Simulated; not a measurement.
**C3H10Si2: single point in a Gaussian basis in Python**

The task is a single point in a Gaussian basis, for C3H10Si2.

All numbers are computed with an electronic-structure code through its Python package. Level of theory: MP2/STO-3G.

### 1 The system

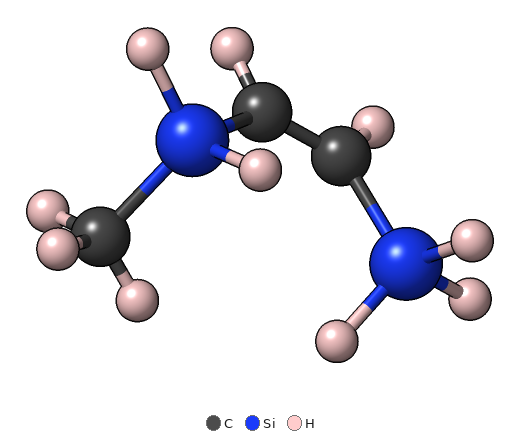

The structure that the script starts from, seen from a chosen angle (carbon dark grey, silicon blue, hydrogen pink).

The script holds or builds the structure itself.

### 2 Script

File c3h10si2_energy.py:

```python
# -*- coding: utf-8 -*-
import dft as az

GEOMETRY = """
C    -0.39990    2.07390   -0.92960
Si   -0.01390    0.33470   -1.46830
C    -0.86700   -0.91470   -0.37010
C    -0.49000   -1.43680    0.81880
Si    0.93380   -1.05780    1.87140
H    -1.50800    2.24220   -0.99440
H    -0.03750    2.20040    0.05680
H     0.10340    2.79210   -1.64830
H     1.43860    0.09340   -1.44410
H    -0.44810    0.07340   -2.85000
H    -1.79380   -1.25790   -0.82680
H    -1.14280   -2.19150    1.31400
H     2.19670   -1.72240    1.31760
H     0.75090   -1.59900    3.21600
H     1.20380    0.42010    1.89880
"""


def main():
    geometry = az.Crystal.molecule()
    for line in GEOMETRY.strip().splitlines():
        symbol, *xyz = line.split()
        geometry = geometry.atom(symbol, [float(v) for v in xyz])

    setup = (
        geometry.calculation()
        .basis(gaussian="STO-3G")
        .correlation("MP2")
    )
    print(setup.to_yaml())
    r = setup.session().plan(threads=1).execute().report

    print(f"E = {r['free_energy_ev']:.6f} eV = {r['free_energy_ev'] / 27.211386246:.7f} Ha")
    print("converged:", r["converged"], " doubts:", r["published_state_doubts"] or "none")

    print("correlation energy", round(r["free_energy_ev"] - r["reference_energy_ev"], 5), "eV")
    cluster = r["correlation"].get("coupled_cluster")
    if cluster:
        print("cycles", cluster["cycles"], " T1 diagnostic", round(cluster["t1_diagnostic"], 4), " largest double", round(cluster["largest_double"], 4))

    state = r["mean_field"]["state"]
    print(f"mean field: {state['energy']['hartree']:.7f} Ha, <S^2> = {abs(state['spin_squared']):.4f}, stability: {state.get('stability', {}).get('kind')}")


if __name__ == "__main__":
    main()
```

### 3 Running it

The run is started by

```bash
$ python c3h10si2_energy.py
```

Log:

```text
crystal:
  periodic: [false, false, false]
  atoms:
    - { symbol: C, position_ang: [-0.3999, 2.0739, -0.9296] }
    - { symbol: Si, position_ang: [-0.0139, 0.3347, -1.4683] }
    - { symbol: C, position_ang: [-0.867, -0.9147, -0.3701] }
    - { symbol: C, position_ang: [-0.49, -1.4368, 0.8188] }
    - { symbol: Si, position_ang: [0.9338, -1.0578, 1.8714] }
    - { symbol: H, position_ang: [-1.508, 2.2422, -0.9944] }
    - { symbol: H, position_ang: [-0.0375, 2.2004, 0.0568] }
    - { symbol: H, position_ang: [0.1034, 2.7921, -1.6483] }
    - { symbol: H, position_ang: [1.4386, 0.0934, -1.4441] }
    - { symbol: H, position_ang: [-0.4481, 0.0734, -2.85] }
    - { symbol: H, position_ang: [-1.7938, -1.2579, -0.8268] }
    - { symbol: H, position_ang: [-1.1428, -2.1915, 1.314] }
    - { symbol: H, position_ang: [2.1967, -1.7224, 1.3176] }
    - { symbol: H, position_ang: [0.7509, -1.599, 3.216] }
    - { symbol: H, position_ang: [1.2038, 0.4201, 1.8988] }
basis:
  gaussian:
    orbitals: STO-3G
correlation:
  method: mp2

E = -18761.650213 eV = -689.4779282 Ha
converged: True  doubts: none
correlation energy -7.07292 eV
mean field: -689.2180032 Ha, <S^2> = 0.0000, stability: minimum
```

Run time: 1 s. Hardware: 1 thread of Intel Xeon Platinum 8488C (Sapphire Rapids), shared host; peak memory 0.16 GiB.

Lines on the test bed's own set-up are left out of the output.

A comment line of the script is reworded here; the code is as run.

### 4 What the engine kept of the run

From the engine's report, whether the script printed it or not:

| item | value |
| --- | --- |
| SCF cycles in all | 15 |
| orbitals (without the frozen core) | 30 |
| total energy (eV) | -18761.65021 |

### 5 Summary of results

| quantity | value |
| --- | --- |
| total energy | -18761.6502 eV |

**Reading.** The run converged in 15 cycles with 30 orbitals. The geometry is a force-field or estimated start, not a minimum of this method, and the basis set is short of its limit. Inner cores stay frozen, so this is valence correlation.
